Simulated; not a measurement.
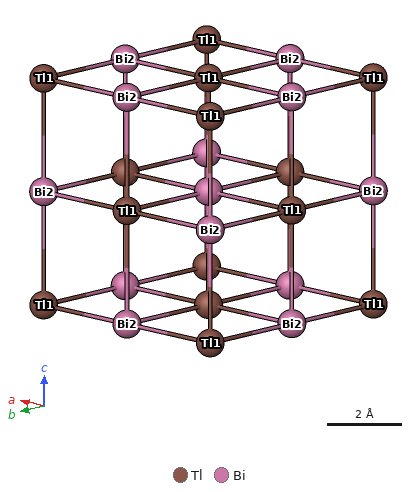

**Figure 1.** The input geometry (ball-and-stick view of the cell 4 times as large as that of the calculation, set on its symmetry axes, seen at an oblique angle; atoms are numbered from 1 in the order of the input).

**Run report: TlBi, Wannier-function calculation**

The run: Wannier-function calculation of TlBi (2 atoms in the cell). Method and program: maximally localised Wannier functions of r2SCAN bands, plane waves, PAW, no spin polarisation.

The structure was built on a prototype by a generator. The geometry comes from this level: r2SCAN. It belongs to a series of runs on one base structure; here: anion p. Figures and captions count atoms from 1; the log counts them from 0 in places.

**What the program printed**
```
scf.n_extra_bands = 6 over 14 filled bands (N_el = 28.0): the run solves 20 bands
Engine: dft, aarch64-unknown-linux-gnu
Pseudopotentials: kind: paw
Pseudopotential: Tl, paw, valence charge 13, recommended cutoff 500 eV (meta_gga), Tl.paw
Pseudopotential: Bi, paw, valence charge 15, recommended cutoff 500 eV (meta_gga), Bi.paw
Functional definition: r2SCAN
  parameter k0 = 0.174
  parameter k1 = 0.065
  parameter a1 = 4.9479
  exchange = r2scan_x(k0 = k0, k1 = k1, a1 = a1)
  correlation = r2scan_c
Crystal: 2 atoms, lattice volume = 64.891 Å³
Basis set: ecut = 500 eV, 1639 PW (Γ), exchange–correlation on 144×144×144 points (64 copies of the dense FFT grid, shifted against one another)
Bands: 20, of which v1, the nominal top of the filled ones, is band 14 counted from 1 (13 counted from 0)
Symmetry: 48 space group operations
Space group: Fm-3m (ITA 225), of the structure as read, at distance tolerance 4.0e-5 Å
k-points: 16 of 216
Non-local potential: Tl, projectors of the file, l = 0: 2, l = 1: 2, l = 2: 2, l = 3: 1
Non-local potential: Bi, projectors of the file, l = 0: 2, l = 1: 2, l = 2: 2, l = 3: 2
PAW form: soft (Blöchl's): semilocal exchange-correlation on the pseudo side does not see the compensation charge
PAW frozen core: Tl, regenerated for the run's functional (the file was generated under x = pbe(κ = 0.804, μ = 0.2195149727645171), c = pbe(β = 0.06672455060314922))
PAW frozen core: Bi, regenerated for the run's functional (the file was generated under x = pbe(κ = 0.804, μ = 0.2195149727645171), c = pbe(β = 0.06672455060314922))
PAW one-centre angular grid: Tl, 590 points (default); XC on 160 Gauss nodes
PAW one-centre angular grid: Bi, 590 points (default); XC on 160 Gauss nodes
Initial density: superposition of atomic densities (neutral atoms: chi_scale 0, normalization atom), corrected by the library's trained network
Initial wavefunctions: pseudopotential atomic-orbital guess
Functional: x = r2scan, c = r2scan; τ floored in thin density (d = 2e-4 eV/Å³)
SCF iter   1: F=—  HF=-23869.254320 eV  |F-HF|=—  |Δ(HF+E_count)|=         —  Δρ=6.83e-3  dr2=2.53e-2  dr2_τ=9.42e-3  ethr=1.77e-3  ⟨swp⟩=6.6  Hψ=1729  notcnv=0
preconditioner: auto → none  [insulator: Δε(μ)=0.073 eV  Ē_g=19.768 eV  σ=0.020 eV  W_gap=0.72  n_scr=14 (ndim 8)  ℏωp=24.4 eV  f_vac=0.001  D(μ)=2.33/eV (n_scr^D=14)  ε∞_Penn≈2.5]
SCF iter   2: F=—  HF=-23869.258686 eV  |F-HF|=—  |Δ(HF+E_count)|=   4.37e-3  Δρ=1.88e-3  dr2=1.69e-3  dr2_τ=4.11e-4  ethr=9.05e-5  ⟨swp⟩=2.1  Hψ=669  notcnv=0  defer=21
SCF iter   3: F=—  HF=-23869.259592 eV  |F-HF|=—  |Δ(HF+E_count)|=   9.05e-4  Δρ=6.29e-4  dr2=1.48e-4  dr2_τ=1.75e-5  ethr=6.05e-6  ⟨swp⟩=2.8  Hψ=574  notcnv=0  defer=21
SCF iter   4: F=—  HF=-23869.259762 eV  |F-HF|=—  |Δ(HF+E_count)|=   1.71e-4  Δρ=1.42e-4  dr2=9.98e-6  dr2_τ=7.94e-7  ethr=5.28e-7  ⟨swp⟩=2.0  Hψ=523  notcnv=0  defer=21
SCF iter   5: F=—  HF=-23869.259767 eV  |F-HF|=—  |Δ(HF+E_count)|=   4.83e-6  Δρ=4.04e-5  dr2=2.05e-6  dr2_τ=1.80e-7  ethr=3.57e-8  ⟨swp⟩=2.4  Hψ=501  notcnv=0  defer=21
SCF iter   6: F=-23869.259767 eV  HF=-23869.259767 eV  |F-HF|=9.80e-9  |Δ(HF+E_count)|=   4.10e-7  Δρ=5.91e-6  dr2=1.46e-8  dr2_τ=7.18e-10  ethr=3.57e-10  ⟨swp⟩=6.9  Hψ=1561  notcnv=0
SCF 1 converged in 6 iterations: F = -23869.259767 eV  dr2 = 1.46e-8
  greatest PAW one-centre occupation: 0.985 electrons in one spin orbital (limit 2), on the Bi atom at site 1 (counted from 0), in its partial waves of l = 2
```

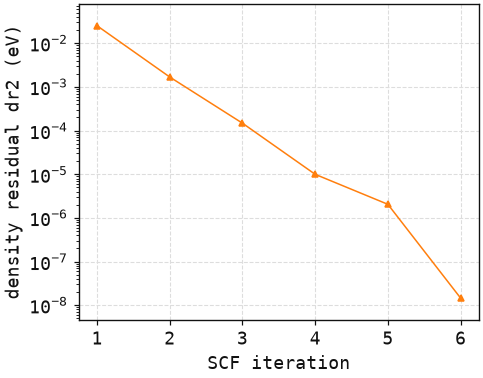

**Figure 2.** Convergence of the self-consistent field: density residual dr2 against the SCF iteration. The residual falls at every step.

```
NSCF: frozen V_eff on 62 k-points
NSCF: frozen V_eff on 11 k-points
WARN: eigensolver did not converge in 4 slots of this pass, the one above among them; of largest residual over every band (k=6): 1 band(s) unlocked (lowest unlocked band 19, counted from 0; max residual 5.97e-4 eV among the unlocked bands, 5.97e-4 eV over every band); of lowest unlocked band (k=2): band 19
the Wannier pass solved 11 of the 64 points of its mesh, and has the states at the others by symmetry: states obtained by the crystal's operations at points that were solved too leave a residual of 4.11e-13 eV (read by the count's bands and the next), within 6.67e-6 eV
NSCF: frozen V_eff on 11 k-points
WARN: eigensolver did not converge in 4 slots of this pass, the one above among them; of largest residual over every band (k=6): 1 band(s) unlocked (lowest unlocked band 19, counted from 0; max residual 5.97e-4 eV among the unlocked bands, 5.97e-4 eV over every band); of lowest unlocked band (k=2): band 19
the Wannier pass solved 11 of the 64 points of its mesh, and has the states at the others by symmetry: states obtained by the crystal's operations at points that were solved too leave a residual of 4.27e-13 eV (read by the count's bands and the next), within 6.67e-6 eV
SCF converged after 6 iterations
Free energy (F): -23869.259767 eV
Harris-Foulkes:  -23869.259767 eV  (|F-HF|=9.80e-9)
Internal energy: -23869.256329 eV  (E = F + TS)
E sigma→0 (E₀):  -23869.258048 eV
Entropy (-TS):   -0.003438 eV (-1.719 meV/atom)
Fermi energy:    9.764713 eV
--- Per-component energies (eV) ---
  E_band       = -127.179406
  E_kinetic    = 636.887118
  E_local      = -2478.778587  (includes V_loc(G=0)·N_el)
  E_nonlocal   = 877.847886
  E_hartree    = 852.150269
  E_xc         = -357.749966
  E_vxc        = -311.235195  (∫ρ·V_xc dr)
  E_paw        = -20882.938150  (= ΣΔE_a)
  E_vpaw       = -579.096242  (= ΣTr[D̂ρ^β])
  E_aug_tail   = -0.000224  (compensation charges beyond the density's cutoff)
  E_vtau       = 22.896258  (kinetic-family band-sum trace: ∫τ·v_τ [+ j·A + Jᵃ·Aᵃ] dr)
  E_ewald      = -2518.589984
  E_core_change = 1.915308  (= ΣΔE_core)
  E_smearing   = -0.003438  (= −TS)
  E_closure    = 0.000000  (closes the sum)
  Σ components = -23869.259767   (vs F -23869.259767, Δ=0.00e0)
--- Band table (eV; the first three rows and the last of 16) ---
  k-point 0: bands = ["-13.8584", "-13.8584", "-13.8369", "-13.8369", "-13.8369", "-2.9317", "-2.3914", "-2.3914", "-2.3683", "-2.3683", "-2.3683", "6.2011", "9.4150", "9.4150", "9.4150", "15.4367", "15.4367", "15.4367", "16.7402", "16.7402"]
  k-point 1: bands = ["-13.8570", "-13.8570", "-13.8359", "-13.8347", "-13.8347", "-2.6812", "-2.4153", "-2.4153", "-2.3697", "-2.3589", "-2.3589", "4.9733", "9.5322", "9.5322", "10.2341", "14.0386", "14.4232", "14.4232", "16.0780", "17.2792"]
  k-point 2: bands = ["-13.8547", "-13.8547", "-13.8340", "-13.8299", "-13.8299", "-2.4649", "-2.4649", "-2.3880", "-2.3374", "-2.3374", "-2.0188", "3.1209", "9.8637", "9.8637", "11.0015", "12.5110", "12.9735", "12.9735", "17.3042", "18.7420"]
  k-point 15: bands = ["-13.8625", "-13.8513", "-13.8366", "-13.8267", "-13.8219", "-3.0165", "-2.4148", "-2.3804", "-2.3297", "-2.2986", "-0.4436", "3.4874", "5.7555", "6.7844", "9.7310", "14.3180", "15.0374", "17.8644", "18.2346", "19.7574"]
Wannier search: line search 1 of at most 3000: gauge-dependent spread (as the search counts it) 0.3672147 Å², largest recent change 4.6e-3 Å² and fall left 3.2e-12 Å² against conv_tol 1.0e-8 Å², 0 stops escaped
```

**File rho_z.tsv**
```
# z_ang	rho[e/angstrom^3]
# format = dft-planar-average/11
# lattice	0.000000000	3.189465381	3.189465381
# lattice	3.189465381	0.000000000	3.189465381
# lattice	3.189465381	3.189465381	0.000000000
# sites	2
# site	81	0.000000000	0.000000000	0.000000000
# site	83	3.189465381	3.189465381	3.189465381
0.000000	6.182950e-1
0.125294	6.023953e-1
0.250588	5.588598e-1
0.375882	4.974070e-1
0.501176	4.290023e-1
0.626470	3.629741e-1
0.751764	3.059951e-1
0.877058	2.631361e-1
1.002352	2.369923e-1
1.127646	2.281190e-1
1.252940	2.397806e-1
1.378234	2.765314e-1
1.503528	3.369560e-1
1.628822	4.128284e-1
1.754116	4.934780e-1
1.879410	5.688390e-1
2.004705	6.304781e-1
2.129999	6.712121e-1
2.255293	6.855055e-1
2.380587	6.712121e-1
2.505881	6.304781e-1
2.631175	5.688390e-1
2.756469	4.934780e-1
2.881763	4.128284e-1
3.007057	3.369560e-1
3.132351	2.765314e-1
3.257645	2.397806e-1
3.382939	2.281190e-1
3.508233	2.369923e-1
3.633527	2.631361e-1
3.758821	3.059951e-1
3.884115	3.629741e-1
4.009409	4.290023e-1
4.134703	4.974070e-1
4.259997	5.588598e-1
4.385291	6.023953e-1
```

**File v_z.tsv**
```
# z_ang	v_es[eV]	v_tot[eV]
# format = dft-planar-average/11
# xc	r2scan
# density_cutoff_ev	2000
# datasets	Tl=:simpson_from_first_knot:soft:shift=0	Bi=:simpson_from_first_knot:soft:shift=0
# lattice	0.000000000	3.189465381	3.189465381
# lattice	3.189465381	0.000000000	3.189465381
# lattice	3.189465381	3.189465381	0.000000000
# sites	2
# site	81	0.000000000	0.000000000	0.000000000
# site	83	3.189465381	3.189465381	3.189465381
0.000000	3.905288e0	-6.874038e0
0.125294	3.962800e0	-6.816790e0
0.250588	4.141545e0	-6.601169e0
0.375882	4.455788e0	-6.187819e0
0.501176	4.916191e0	-5.581850e0
0.626470	5.516903e0	-4.789424e0
0.751764	6.217406e0	-3.871190e0
0.877058	6.922060e0	-2.965244e0
1.002352	7.469494e0	-2.282615e0
1.127646	7.669027e0	-2.041326e0
1.252940	7.378271e0	-2.368481e0
1.378234	6.581904e0	-3.290158e0
1.503528	5.404766e0	-4.648344e0
1.628822	4.028966e0	-6.150262e0
1.754116	2.655999e0	-7.594954e0
1.879410	1.459841e0	-8.867335e0
2.004705	5.554199e-1	-9.835634e0
2.129999	1.467369e-3	-1.044084e1
2.255293	-1.838748e-1	-1.065380e1
2.380587	1.467369e-3	-1.044084e1
2.505881	5.554199e-1	-9.835634e0
2.631175	1.459841e0	-8.867335e0
2.756469	2.655999e0	-7.594954e0
2.881763	4.028966e0	-6.150262e0
3.007057	5.404766e0	-4.648344e0
3.132351	6.581904e0	-3.290158e0
3.257645	7.378271e0	-2.368481e0
3.382939	7.669027e0	-2.041326e0
3.508233	7.469494e0	-2.282615e0
3.633527	6.922060e0	-2.965244e0
3.758821	6.217406e0	-3.871190e0
3.884115	5.516903e0	-4.789424e0
4.009409	4.916191e0	-5.581850e0
4.134703	4.455788e0	-6.187819e0
4.259997	4.141545e0	-6.601169e0
4.385291	3.962800e0	-6.816790e0
```

**File wannier.spreads.toml**
```
omega_i_ang2 = 12.61748500752628
omega_d_ang2 = 0.00000000000000000000000510124111836281
omega_od_ang2 = 0.36721470067643125
omega_total_ang2 = 12.984699708202712
least_projectability = 0.6473069849101731
b_vectors_match_mmn = true
n_iter = 6
converged = true
rejected_fitted_steps = 0

[[wannier]]
r = [3.1894653807001347, 3.1894653807002724, 3.1894653807000846]
spread = 4.328233236038553

[[wannier]]
r = [3.1894653807003297, 3.1894653807000255, 3.18946538070009]
spread = 4.328233236046529

[[wannier]]
r = [3.189465380699608, 3.189465380700067, 3.189465380700008]
spread = 4.328233236117654

[[curvature_check]]
after_line_search = 6
omega_tilde_before_ang2 = 0.36721470067643125
krylov_steps = 13
lowest_ritz_value_ang2 = 0.06228541272631692
residual_ang2 = 2.485614189696898e-10
settled = true
outcome = "no-negative-curvature"
```

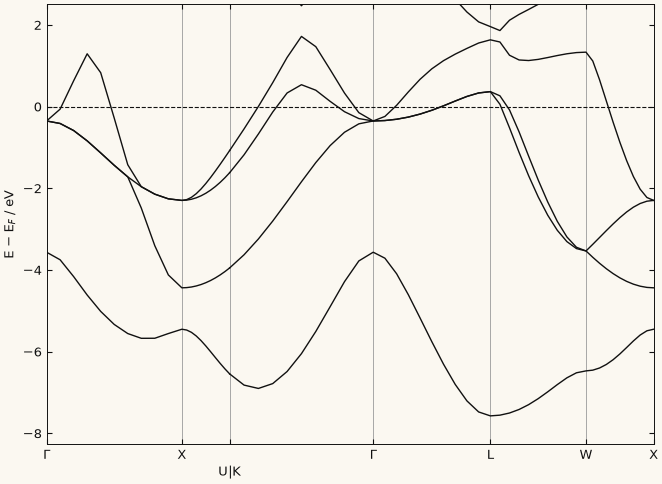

**Figure 3.** Band structure along Γ–X–U|K–Γ–L–W–X, with energies from the Fermi level. Bands cross the Fermi level: a metal at this level of theory.

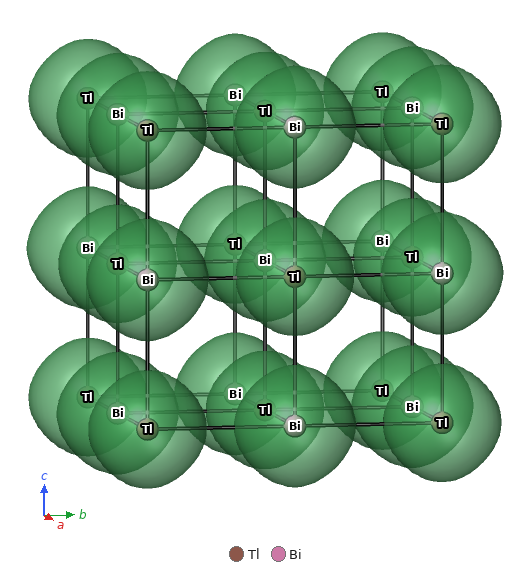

**Figure 4.** Isosurface of the valence electron density at 0.3 e/Å³ (green), seen slightly off an axis. Sticks mark near contacts. The outline is the cell set on symmetry axes. At this value the density breaks into separate islands; it holds about 80 % of the electrons treated as valence (semicore included). It is pinched off along the Tl–Bi (3.19 Å) contacts. On the grid the lowest density along these lines, outside the cores, is 0.21 e/Å³ (Tl–Bi, 3.19 Å). Core electrons are frozen (PAW), so the fields are smoothed inside the atomic spheres.

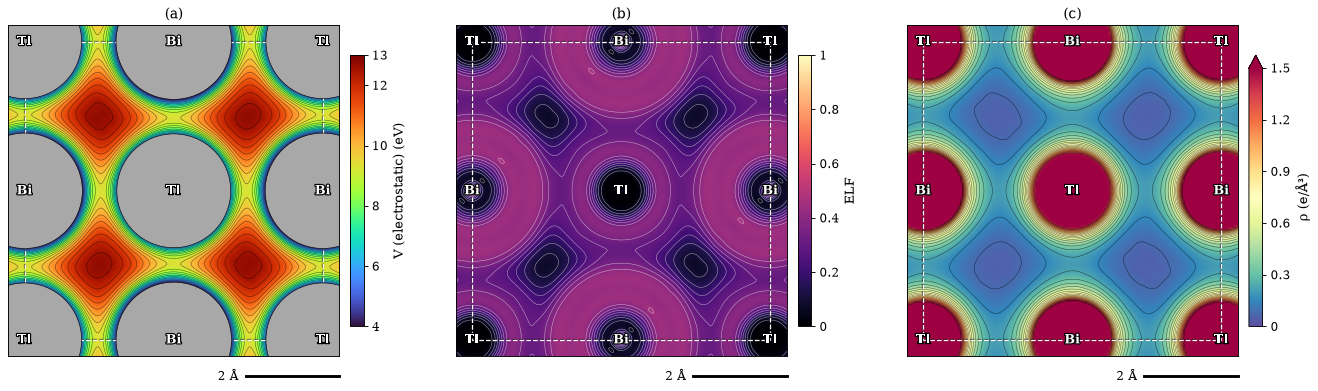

**Figure 5.** (a) electrostatic potential (local pseudopotential plus Hartree) felt by an electron; (b) ELF; (c) valence electron density on the (010) plane of the conventional cell. Grey discs, where drawn, cover atomic cores. The section cuts through Tl and Bi sites. Tl–Bi (3.19 Å): ρ is about 0.21 e/Å³ halfway; the ELF is about 0.35 at the midpoint. Away from the nuclei the density in this plane falls to 0.05 e/Å³ at its lowest. Outside the cores the potential energy rises away from the atoms and is highest about 2.2 Å from the nearest atoms; outside the discs it spans about 8 eV, and its zero is arbitrary.

The run was set up as follows.

**Input file**
```yaml
crystal:
  lattice:
    - [0.0, 3.1894653807, 3.1894653807]
    - [3.1894653807, 0.0, 3.1894653807]
    - [3.1894653807, 3.1894653807, 0.0]
  atoms:
    - { symbol: Tl, position: [0.0, 0.0, 0.0] }
    - { symbol: Bi, position: [0.5, 0.5, 0.5] }
kpoints:
  mp_grid: { grid: [6, 6, 6] }
  band_path:
    path:
      - [[0.0, 0.0, 0.0], [0.5, 3.145202249405e-35, 0.5], [0.625, 0.25, 0.625]]
      - [[0.375, 0.375, 0.75], [0.0, 0.0, 0.0], [0.5, 0.5, 0.5], [0.5, 0.25, 0.75], [0.5, 3.145202249405e-35, 0.5]]
    npoints: 10
hamiltonian:
  xc: r2scan
scf:
  occupations: { method: fermi_dirac, width: 0.02 }
  n_extra_bands: 6
output:
  forces: false
  stress: false
  eigenvalues: true
  wannier:
    kmesh: [4, 4, 4]
    projections: [{ species: Bi, l: p, shell: 6 }]
    minimise: true
    write_hr: true
    conv_tol: 1.0e-08
    max_iter: 3000
  write_density: true
  write_potential: true
  elf: true
  volumetric_format: npy
```

**File wannier.win**
```
! dft wannier90 interface
! projections by site (counted from 0) and shell: 1 6P
! states of the run's bands (counted from 1): combinations of 12-15
! their least projectability: 0.6473
num_bands = 3
num_wann  = 3
num_iter  = 2000
conv_tol = 1e-8
conv_window = 5
guiding_centres = true
write_hr = true

begin unit_cell_cart
Ang
                      0.0             3.1894653807             3.1894653807
             3.1894653807                      0.0             3.1894653807
             3.1894653807             3.1894653807                      0.0
end unit_cell_cart

begin atoms_frac
Tl                       0.0                      0.0                      0.0
Bi                       0.5                      0.5                      0.5
end atoms_frac

mp_grid = 4 4 4
```

Command:
```bash
dft run input.yaml --threads 4 --pin off --max-ram 3686MiB --backend cpu --events-out ev --progress --plain --runs-dir out
```

**Results in brief**

```json
{"quantity": "outcome", "value": "converged"}
{"quantity": "space group (tolerance 0.01 Å)", "value": "Fm-3m (225)"}
{"quantity": "electrons treated", "value": "28"}
{"quantity": "free energy", "value": "−23869.2598 eV"}
{"quantity": "total spread of the Wannier functions", "value": "12.985 Å²"}
{"quantity": "Fermi energy", "value": "9.765 eV"}
{"quantity": "band gap", "value": "none (metallic)"}
{"quantity": "hardware", "value": "4 threads of Arm Neoverse V2, 24 GiB of memory available, shared host"}
{"quantity": "wall time", "value": "3.1 s (CPU time 11 s)"}
{"quantity": "peak memory", "value": "0.48 GiB"}
```

**Remarks**

The program warns: the eigensolver left some states unconverged. Spin–orbit coupling is left out, which matters for Bi and Tl.
